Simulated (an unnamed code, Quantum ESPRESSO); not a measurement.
# Au (Gold): phonons and their coupling to the electrons, part 2 of 3

How strong is the electron-phonon coupling in Au (Gold)?

Quantum ESPRESSO 7.5; DFT PBE, scalar-relativistic, plane waves, PseudoDojo norm-conserving pseudopotentials.

So far. Step 2 (A first look): No gap opens on this mesh, so smearing is kept; the start stands at 11 GPa. Step 4 (Self-consistent run for the response): The cell stands at 0.0030 GPa, close enough for phonons. The relaxed cell has a = 4.154 Å (conventional setting).

The database entry behind the starting cell differs from later determinations by our own check (0.1 to 0.3 % short, probably kX units), so it need not match the best structure at ambient conditions.

**7. Linear response on the mesh**

Linear response treats each wavevector in the unit cell, with no supercell; the 4×4×4 mesh fixes the range of the force constants to be had. The change of the potential is kept for the electron-phonon matrix elements.

The input, ph.in:

```
phonons
 &inputph
    prefix='x',
    outdir='./tmp',
    fildyn='x.dyn',
    tr2_ph=1.0d-18,
    alpha_mix(1)=0.4,
    nmix_ph=8,
    ldisp=.true.,
    nq1=4,
    nq2=4,
    nq3=4,
    electron_phonon='interpolated',
    fildvscf='dvscf',
    el_ph_sigma=0.005,
    el_ph_nsigma=10,
 /
```

Run with:

```
> OMP_NUM_THREADS=1 mpirun -n 4 ph.x -nk 4 -in ph.in > ph.out
```

Numbers of over 12 decimals in the logs are rounded to 6 here.

The log of the run:

```text
[banners, grids, parts of the stress and lines that vanish by symmetry left out]
[banner, memory and clock lines left out]
Program PHONON v.7.5

     ./tmp/x.save/

     IMPORTANT: XC functional enforced from input :
     Exchange-correlation= PBE
                           (   1   4   3   4   0   0   0)
     Any further DFT definition will be discarded
     Please, verify this is what you really want

     G-vector sticks info

     Reading collected, re-writing distributed wavefunctions in ./tmp/

     Dynamical matrices for ( 4, 4, 4)  uniform grid of q-points
     (   8 q-points):
       N         xq(1)         xq(2)         xq(3)
       1   0.000000000   0.000000000   0.000000000
       2   0.176776695   0.176776695  -0.176776695
[...]
Number and degeneracy of irreps per q-point
       N         xq(1)         xq(2)         xq(3)   N irreps
       1   0.000000000   0.000000000   0.000000000       1
        3
       2   0.176776695   0.176776695  -0.176776695       2
        1   2
[...]
1   2
[...]
1   2
[...]
No degeneracy
[...]
No degeneracy
       7  -0.707106781   0.000000000   0.000000000       2
        1   2
       8  -0.707106781   0.353553391   0.000000000       2
        1   2

     Saving dvscf to file. Distribute only q points, not irreducible representations.

     Calculation of q =    0.0000000   0.0000000   0.0000000

     phonons

     bravais-lattice index     =            0
     lattice parameter (alat)  =       5.5502  a.u.
     unit-cell volume          =     120.8955 (a.u.)^3
     number of atoms/cell      =            1
     number of atomic types    =            1
     kinetic-energy cut-off    =      76.0000  Ry
     charge density cut-off    =     304.0000  Ry
     convergence threshold     =      1.0E-18
     beta                      =       0.4000
     number of iterations used =            8
     Exchange-correlation= PBE
                           (   1   4   3   4   0   0   0)

     celldm(1)=    5.55020  celldm(2)=    0.00000  celldm(3)=    0.00000
     celldm(4)=    0.00000  celldm(5)=    0.00000  celldm(6)=    0.00000

     crystal axes: (cart. coord. in units of alat)
               a(1) = (  0.0000  0.7071  0.7071 )
               a(2) = (  0.7071  0.0000  0.7071 )
               a(3) = (  0.7071  0.7071  0.0000 )

     reciprocal axes: (cart. coord. in units 2 pi/alat)
               b(1) = ( -0.7071  0.7071  0.7071 )
               b(2) = (  0.7071 -0.7071  0.7071 )
               b(3) = (  0.7071  0.7071 -0.7071 )

     Atoms inside the unit cell:

     Cartesian axes

     site n.  atom      mass           positions (alat units)
        1  Au    196.9666   tau(    1) = (    0.00000    0.00000    0.00000  )

     Computing dynamical matrix for
                    q = (   0.0000000   0.0000000   0.0000000 )

     49 Sym.Ops. (with q -> -q+G )

     G cutoff =  237.2088  (  10849 G-vectors)     FFT grid: ( 32, 32, 32)

     number of k points=   145  Marzari-Vanderbilt smearing, width (Ry)=  0.0200

     PseudoPot. # 1 for Au read from file:
     ./pseudo/Au.upf
     Pseudo is Norm-conserving + core correction, Zval = 19.0

     Mode symmetry, O_h (m-3m)  point group:

     Atomic displacements:
     There are    1 irreducible representations

     Representation     1      3 modes -  To be done

     Alpha used in Ewald sum =   2.8000

     Representation #   1 modes #   1   2   3

     Self-consistent Calculation
      iter #   1   av.it.:   8.4
      thresh= 1.000E-02 alpha_mix =  0.400 |ddv_scf|^2 =  1.430E-05
      iter #   2   av.it.:  11.1
      thresh= 3.781E-04 alpha_mix =  0.400 |ddv_scf|^2 =  1.069E-06
[...]
End of self-consistent calculation

     Convergence has been achieved

     Number of q in the star =    1
     List of q in the star:
[...]
Diagonalizing the dynamical matrix

     q = (    0.000000000   0.000000000   0.000000000 )

 **************************************************************************
     freq (    1) =      -0.010339 [THz] =      -0.344859 [cm-1]
     freq (    2) =      -0.010339 [THz] =      -0.344859 [cm-1]
     freq (    3) =      -0.010339 [THz] =      -0.344859 [cm-1]
 **************************************************************************

     Mode symmetry, O_h (m-3m)  point group:

     freq (   1-   3) =         -0.3  [cm-1]   --> T_1u G_15  G_4- I
     Electron-phonon interaction  ...

     [... narrower broadenings left out ...]
     Gaussian Broadening:   0.020 Ry, ngauss=   0
     DOS =  1.947975 states/spin/Ry/Unit Cell at Ef= 19.359832 eV
     lambda(    1)=  0.0000   gamma=    0.00 GHz
     lambda(    2)=  0.0000   gamma=    0.00 GHz
     lambda(    3)=  0.0000   gamma=    0.00 GHz
     [... wider broadenings left out ...]

     Number of q in the star =    1
     List of q in the star:
[...]
Calculation of q =    0.1767767   0.1767767  -0.1767767
     [... set-up and bands at k+q left out ...]

     Mode symmetry, C_3v (3m)   point group:

     Atomic displacements:
     There are    2 irreducible representations

     Representation     1      1 modes -  To be done

[...]
Message from routine init_vloc:
     Interpolation table for Vloc re-allocated

     Alpha used in Ewald sum =   2.8000

     Representation #   1 mode #   1

     Self-consistent Calculation

[...]
[... iterations left out ...]
[...]
End of self-consistent calculation

     Convergence has been achieved

     Representation #   2 modes #   2   3

[...]
[... iterations left out ...]
[...]
Convergence has been achieved

[...]
Diagonalizing the dynamical matrix

     q = (    0.176776695   0.176776695  -0.176776695 )

[...]
freq (    1) =       1.017920 [THz] =      33.954168 [cm-1]
     freq (    2) =       1.017920 [THz] =      33.954168 [cm-1]
     freq (    3) =       2.839890 [THz] =      94.728545 [cm-1]
[...]
Mode symmetry, C_3v (3m)   point group:

     freq (   1-   2) =         34.0  [cm-1]   --> E    L_3
     freq (   3-   3) =         94.7  [cm-1]   --> A_1  L_1
     Electron-phonon interaction  ...

     [... narrower broadenings left out ...]
     Gaussian Broadening:   0.020 Ry, ngauss=   0
     DOS =  1.947975 states/spin/Ry/Unit Cell at Ef= 19.359832 eV
     lambda(    1)=  0.0667   gamma=    0.13 GHz
     lambda(    2)=  0.0681   gamma=    0.13 GHz
     lambda(    3)=  0.0461   gamma=    0.69 GHz
     [... wider broadenings left out ...]

[...]
[... set-up and bands at k+q left out ...]

     Mode symmetry, D_3d (-3m)  point group:

[...]
Representation #   1 mode #   1

[...]
Convergence has been achieved

     Representation #   2 modes #   2   3

[...]
Convergence has been achieved

[...]
q = (   -0.353553391  -0.353553391   0.353553391 )

[...]
freq (    1) =       1.618672 [THz] =      53.993078 [cm-1]
     freq (    2) =       1.618672 [THz] =      53.993078 [cm-1]
     freq (    3) =       4.142113 [THz] =     138.166018 [cm-1]
[...]
Mode symmetry, D_3d (-3m)  point group:

     freq (   1-   2) =         54.0  [cm-1]   --> E_u  L_3'
     freq (   3-   3) =        138.2  [cm-1]   --> A_2u L_2'
[...]
lambda(    1)=  0.0274   gamma=    0.13 GHz
     lambda(    2)=  0.0290   gamma=    0.14 GHz
     lambda(    3)=  0.0207   gamma=    0.66 GHz
[...]
Mode symmetry, C_4v (4mm)  point group:

[...]
Convergence has been achieved

     Representation #   2 modes #   2   3

[...]
Convergence has been achieved

[...]
q = (    0.353553391   0.000000000   0.000000000 )

[...]
freq (    1) =       1.474696 [THz] =      49.190549 [cm-1]
     freq (    2) =       1.474696 [THz] =      49.190549 [cm-1]
     freq (    3) =       2.985247 [THz] =      99.577118 [cm-1]
[...]
Mode symmetry, C_4v (4mm)  point group:

     freq (   1-   2) =         49.2  [cm-1]   --> E    G_5 D_5
     freq (   3-   3) =         99.6  [cm-1]   --> A_1  G_1 D_1
[...]
lambda(    1)=  0.0483   gamma=    0.20 GHz
     lambda(    2)=  0.0506   gamma=    0.20 GHz
     lambda(    3)=  0.0571   gamma=    0.95 GHz
[...]
Mode symmetry, C_s (m)     point group:

[...]
Convergence has been achieved

[...]
Convergence has been achieved

[...]
Convergence has been achieved

[...]
q = (   -0.176776695  -0.530330086   0.530330086 )

[...]
freq (    1) =       1.896410 [THz] =      63.257426 [cm-1]
     freq (    2) =       2.312151 [THz] =      77.125063 [cm-1]
     freq (    3) =       3.727394 [THz] =     124.332496 [cm-1]
[...]
Mode symmetry, C_s (m)     point group:

     freq (   1-   1) =         63.3  [cm-1]   --> A''
     freq (   2-   2) =         77.1  [cm-1]   --> A'
     freq (   3-   3) =        124.3  [cm-1]   --> A'
[...]
lambda(    1)=  0.0873   gamma=    0.58 GHz
     lambda(    2)=  0.1062   gamma=    1.06 GHz
     lambda(    3)=  0.0267   gamma=    0.69 GHz
[...]
Mode symmetry, C_2v (mm2)  point group:

[...]
Convergence has been achieved

[...]
Convergence has been achieved

[...]
Convergence has been achieved

[...]
q = (    0.000000000  -0.353553391   0.353553391 )

[...]
freq (    1) =       1.498573 [THz] =      49.987025 [cm-1]
     freq (    2) =       2.292976 [THz] =      76.485435 [cm-1]
     freq (    3) =       3.488750 [THz] =     116.372181 [cm-1]
[...]
Mode symmetry, C_2v (mm2)  point group:

     freq (   1-   1) =         50.0  [cm-1]   --> B_1  D_3  S_3
     freq (   2-   2) =         76.5  [cm-1]   --> B_2  D_4  S_4
     freq (   3-   3) =        116.4  [cm-1]   --> A_1  D_1  S_1
[...]
lambda(    1)=  0.0562   gamma=    0.23 GHz
     lambda(    2)=  0.0896   gamma=    0.88 GHz
     lambda(    3)=  0.0505   gamma=    1.14 GHz
[...]
Calculation of q =   -0.7071068   0.0000000   0.0000000
     [... set-up and bands at k+q left out ...]

     Mode symmetry, D_4h(4/mmm) point group:

     Atomic displacements:
     There are    2 irreducible representations

[...]
Alpha used in Ewald sum =   2.8000

     Representation #   1 mode #   1

[...]
Convergence has been achieved

     Representation #   2 modes #   2   3

[...]
Convergence has been achieved

[...]
Diagonalizing the dynamical matrix

     q = (   -0.707106781   0.000000000   0.000000000 )

[...]
freq (    1) =       2.297874 [THz] =      76.648821 [cm-1]
     freq (    2) =       2.297874 [THz] =      76.648821 [cm-1]
     freq (    3) =       4.033142 [THz] =     134.531152 [cm-1]
[...]
Mode symmetry, D_4h(4/mmm) point group:

     freq (   1-   2) =         76.6  [cm-1]   --> E_u  X_5' M_5'
     freq (   3-   3) =        134.5  [cm-1]   --> A_2u X_4' M_4'
     Electron-phonon interaction  ...

     [... narrower broadenings left out ...]
     Gaussian Broadening:   0.020 Ry, ngauss=   0
     DOS =  1.947975 states/spin/Ry/Unit Cell at Ef= 19.359832 eV
     lambda(    1)=  0.0402   gamma=    0.39 GHz
     lambda(    2)=  0.0416   gamma=    0.41 GHz
     lambda(    3)=  0.0411   gamma=    1.24 GHz
     [... wider broadenings left out ...]

[...]
Calculation of q =   -0.7071068   0.3535534   0.0000000
     [... set-up and bands at k+q left out ...]

     Mode symmetry, D_2d (-42m) point group:

     Atomic displacements:
     There are    2 irreducible representations

     Representation     1      1 modes -  To be done

     Representation     2      2 modes -  To be done

     Alpha used in Ewald sum =   2.8000

     Representation #   1 mode #   1

     Self-consistent Calculation

[...]
[... iterations left out ...]
[...]
End of self-consistent calculation

     Convergence has been achieved

     Representation #   2 modes #   2   3

     Self-consistent Calculation

      iter #   1   av.it.:   9.2
      thresh= 1.000E-02 alpha_mix =  0.400 |ddv_scf|^2 =  2.088E-04

      [... iterations left out ...]
      iter #  11   av.it.:  12.5
      thresh= 1.110E-10 alpha_mix =  0.400 |ddv_scf|^2 =  1.062E-20

     End of self-consistent calculation

     Convergence has been achieved

     Number of q in the star =    6
     List of q in the star:
[...]
Diagonalizing the dynamical matrix

     q = (   -0.707106781   0.353553391   0.000000000 )

 **************************************************************************
     freq (    1) =       2.217119 [THz] =      73.955113 [cm-1]
     freq (    2) =       3.155287 [THz] =     105.249057 [cm-1]
     freq (    3) =       3.155287 [THz] =     105.249057 [cm-1]
 **************************************************************************

     Mode symmetry, D_2d (-42m) point group:

     freq (   1-   1) =         74.0  [cm-1]   --> B_2  X_3  W_2
     freq (   2-   3) =        105.2  [cm-1]   --> E    X_5  W_3
     Electron-phonon interaction  ...

     [... narrower broadenings left out ...]
     Gaussian Broadening:   0.020 Ry, ngauss=   0
     DOS =  1.947975 states/spin/Ry/Unit Cell at Ef= 19.359832 eV
     lambda(    1)=  0.1513   gamma=    1.38 GHz
     lambda(    2)=  0.0641   gamma=    1.19 GHz
     lambda(    3)=  0.0635   gamma=    1.18 GHz
     [... wider broadenings left out ...]

     Number of q in the star =    6
     List of q in the star:
[...]
5   0.353553391   0.000000000  -0.707106781
          6  -0.353553391  -0.000000000   0.707106781


[key lines of the parts left out:]
the Fermi energy is    19.2950 ev
```

Read from the output:

* largest acoustic frequency at the zone centre before the sum rule: -0.34 cm⁻¹
* lowest mode on the q mesh (acoustic ones at the zone centre apart): 33.95 cm⁻¹

Frequencies (cm⁻¹) at each irreducible wavevector; negative means imaginary. Frequencies by wavevector:

```tsv
q (fractions)	star	mode 1	mode 2	mode 3
0 0 0	1	-0.34	-0.34	-0.34
0 0 0.25	8	33.95	33.95	94.73
0 0 -0.5	4	53.99	53.99	138.2
0 0.25 0.25	6	49.19	49.19	99.58
0 0.25 -0.5	24	63.26	77.13	124.3
0 0.25 -0.25	12	49.99	76.49	116.4
0 -0.5 -0.5	3	76.65	76.65	134.5
0.25 -0.5 -0.25	6	73.96	105.2	105.2
```

Couplings of single modes at a Gaussian broadening of 0.02 Ry, as ph.x prints them; it sets λ to zero for modes under 20 cm⁻¹. Mode couplings:

```tsv
q (fractions)	mode	frequency (cm⁻¹)	λ	linewidth γ (GHz)
0 0 0.25	1	33.95	0.0667	0.13
0 0 0.25	2	33.95	0.0681	0.13
0 0 0.25	3	94.73	0.0461	0.69
0 0 -0.5	1	53.99	0.0274	0.13
0 0 -0.5	2	53.99	0.029	0.14
0 0 -0.5	3	138.2	0.0207	0.66
0 0.25 0.25	1	49.19	0.0483	0.2
0 0.25 0.25	2	49.19	0.0506	0.2
0 0.25 0.25	3	99.58	0.0571	0.95
0 0.25 -0.5	1	63.26	0.0873	0.58
0 0.25 -0.5	2	77.13	0.1062	1.06
0 0.25 -0.5	3	124.3	0.0267	0.69
0 0.25 -0.25	1	49.99	0.0562	0.23
0 0.25 -0.25	2	76.49	0.0896	0.88
0 0.25 -0.25	3	116.4	0.0505	1.14
0 -0.5 -0.5	1	76.65	0.0402	0.39
0 -0.5 -0.5	2	76.65	0.0416	0.41
0 -0.5 -0.5	3	134.5	0.0411	1.24
0.25 -0.5 -0.25	1	73.96	0.1513	1.38
0.25 -0.5 -0.25	2	105.2	0.0641	1.19
0.25 -0.5 -0.25	3	105.2	0.0635	1.18
```

The acoustic modes at Γ come out as far as 0.3 cm⁻¹ from zero, where they should vanish, a small numerical error.

**8. Force constants in real space**

The dynamical matrices of the mesh are Fourier-transformed to force constants in real space.

The input, q2r.in:

```
 &input
    fildyn='x.dyn',
    zasr='crystal',
    flfrc='x.fc',
    la2F=.true.,
 /
```

Run with:

```
> q2r.x < q2r.in > q2r.out
```

The log of the run:

```text
[banners, grids, parts of the stress and lines that vanish by symmetry left out]
[banner, memory and clock lines left out]
Program Q2R v.7.5

  reading grid info from file x.dyn0

  reading force constants from file x.dyn1
  Dielectric Tensor not found
  nqs=            1
 q=   0.00000000  0.00000000  0.00000000
  reading force constants from file x.dyn2
  nqs=            8
 q=   0.17677670  0.17677670 -0.17677670
[...]
reading force constants from file x.dyn7
  nqs=            3
[...]
reading force constants from file x.dyn8
  nqs=            6
[...]
q=   0.35355339  0.00000000 -0.70710678
 q=  -0.35355339 -0.00000000  0.70710678

      q-space grid ok, #points =   64

      fft-check success (sum of imaginary terms < 10^-12)

   Preparing gamma for a2F

 Broadening =      0.005
      q-space grid ok, #points =   64

      fft-check success (sum of imaginary terms < 10^-12)

 Broadening =      0.010
[...]
Broadening =      0.045
      q-space grid ok, #points =   64

      fft-check success (sum of imaginary terms < 10^-12)

 Broadening =      0.050
      q-space grid ok, #points =   64

      fft-check success (sum of imaginary terms < 10^-12)
```

**9. Interpolated phonon bands**

From the force constants any wavevector is cheap; points of the mesh come back as solved, but for the sum rule and, in polar crystals, the LO-TO term at Γ; the rest is interpolation.

The input, matdyn.in:

```
 &input
    asr='crystal',
    flfrc='x.fc',
    flfrq='x.freq',
    flvec='x.modes',
    q_in_band_form=.true.,
    q_in_cryst_coord=.true.,
 /
8
  0.0000000   0.0000000   0.0000000  12  ! GAMMA
  0.5000000   0.0000000   0.5000000  12  ! X
  0.6250000   0.2500000   0.6250000   1  ! U
  0.3750000   0.3750000   0.7500000  12  ! K
  0.0000000   0.0000000   0.0000000  12  ! GAMMA
  0.5000000   0.5000000   0.5000000  12  ! L
  0.5000000   0.2500000   0.7500000  12  ! W
  0.5000000   0.0000000   0.5000000   1  ! X
```

Run with:

```
> matdyn.x -in matdyn.in > matdyn.out
```

The log of the run:

```text
[banner, memory and clock lines left out]
Program MATDYN v.7.5

 mass for atomic type   1 not given; uses mass from file x.fc
 Norm of the difference between old and new effective charges:    0.000000

 Norm of the difference between old and new force-constants:   3.83216e-07

     Message from routine matdyn:
     Z* not found in file x.fc, TO-LO splitting at q=0 will be absent!
     Message from routine matdyn:
     Z* not found in file x.fc, TO-LO splitting at q=0 will be absent!

Note: The following floating-point exceptions are signalling: IEEE_UNDERFLOW_FLAG
```

Read from the output:

```
lowest frequency on the path      : 0 cm⁻¹
mean frequency                    : 80 cm⁻¹
Debye temperature (second moment) : 159 K
logarithmic mean frequency        : 73.6 cm⁻¹
```

Matdyn.x, sum rule crystal. Phonon branches along the path, in cm⁻¹:

```tsv
point	branch 1	branch 2	branch 3
Γ	0	0	0
X	77	77	134
U	68	96	117
jump to K	68	96	117
Γ	0	0	0
L	54	54	138
W	74	105	105
X	77	77	134
```

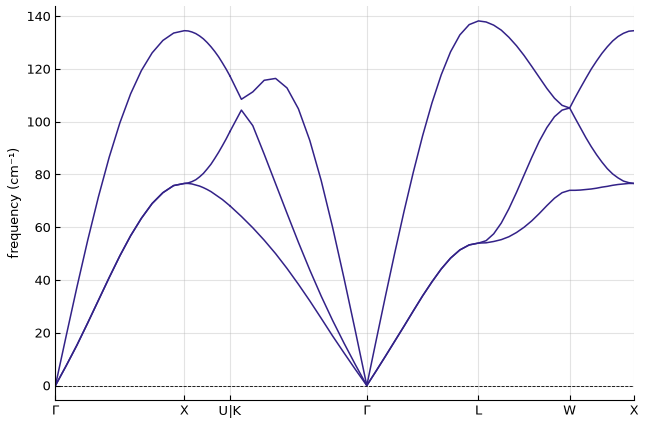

Phonon branches along the path.

Lowest modes at the softest wavevector of the mesh; phase exp(i q.(R + tau)). Modes at q = (0.000, 0.250, 0.000):

```tsv
mode	frequency (cm⁻¹)
1	34.0
2	34.0
3	94.7
```

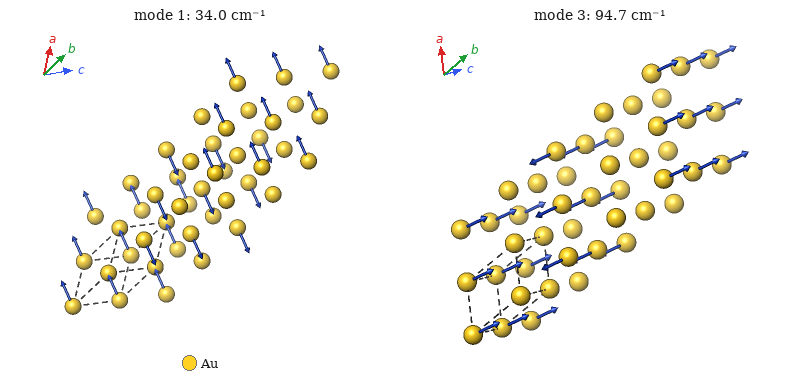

Displacement patterns of modes 1 and 3 at q = (0.000, 0.250, 0.000); arrows are exaggerated. 2×4×2 cells are drawn. The axes are those of the cell as run, not the conventional ones. Some periodic images of atoms are drawn too.

Force constants by pair (phonopy on the run's constants); pairs near half the supercell's span include their periodic images. Pair force constants, by row:

```tsv
atom	neighbour	distance (Å)	third of the trace (eV/Å²)	along the pair's line (eV/Å²)
Au1	itself	0	5.305	–
Au1	Au	2.937	-0.4229	-1.8
Au1	Au	4.154	-0.0488	-0.2368
Au1	Au	5.087	-0.0155	-0.0403
Au1	Au	5.874	0.0638	0.2039
Au1	Au	6.567	0.0035	0.0021
Au1	Au	7.194	-0.0065	-0.0065
```

Harmonic mean-square displacement, third of the trace. Mean-square displacements:

```tsv
T (K)	Au1 U_eq (Å²)
0	0.0013
100	0.00391
300	0.01121
600	0.02231
```

Mode patterns, pair constants, displacements and means over the zone were worked out by phonopy from the force constants of q2r.x.

All branches are real along the path.

[end of part 2 of 3]

[Host names and launcher messages were left out of these logs when they were recorded.]

[Logs are printed without paths, hosts, clocks, repeated set-up lines and the standing remarks that a program may print on its own settings, such as how far it seeks lower states.]

[Hosts, paths, dates, database ids (printed as entryN), source tags and the programs' standing remarks are cut or masked in the printed files.]
